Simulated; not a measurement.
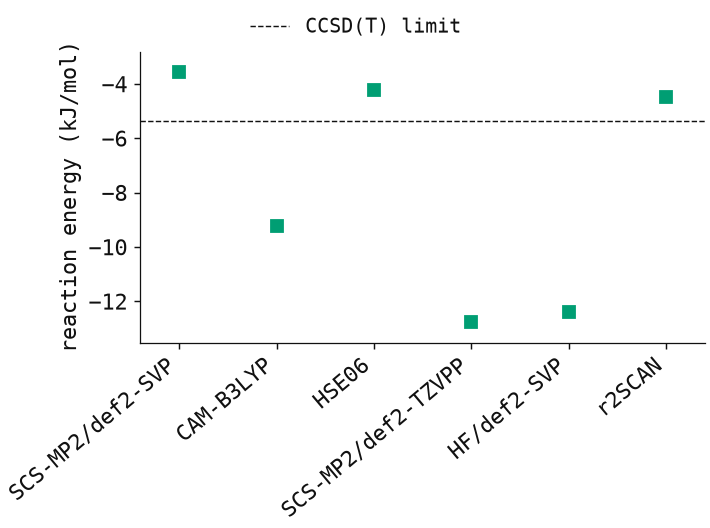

Electronic reaction energy of BAsNH₅ (B[AsH]N) + H₂S (S) → AsNH₄S (N[AsH]S) + BH₃ (B) (SMILES in brackets) at several levels (functionals in def2-TZVPP unless a basis is named), isolated molecules at PBE0-D4 triple-zeta geometries, minima by their frequencies, no zero-point or thermal terms. The line is frozen-core CCSD(T) at the basis limit (MP2 extrapolated from triple and quadruple zeta, plus CCSD(T) less MP2 in a smaller set). The distance of SCS-MP2/def2-SVP, SCS-MP2/def2-TZVPP and HF/def2-SVP to the limit includes basis error.

Question: What range do the values span, the line included?

Answer: From −12.8 kJ/mol (SCS-MP2/def2-TZVPP) to −3.5 kJ/mol (SCS-MP2/def2-SVP).

Question: Give the values.

Answer:
```
             level  kJ/mol  less CCSD(T) limit
  SCS-MP2/def2-SVP    −3.5                 1.8
         CAM-B3LYP    −9.2                −3.9
             HSE06    −4.2                 1.1
SCS-MP2/def2-TZVPP   −12.8                −7.4
       HF/def2-SVP   −12.4                −7.0
            r2SCAN    −4.5                 0.9
     CCSD(T) limit    −5.4                 0.0
```

Known limits of this run: no scalar relativity up to krypton; outer-core shells are correlated without core-valence functions, which makes the correlated values less sure.
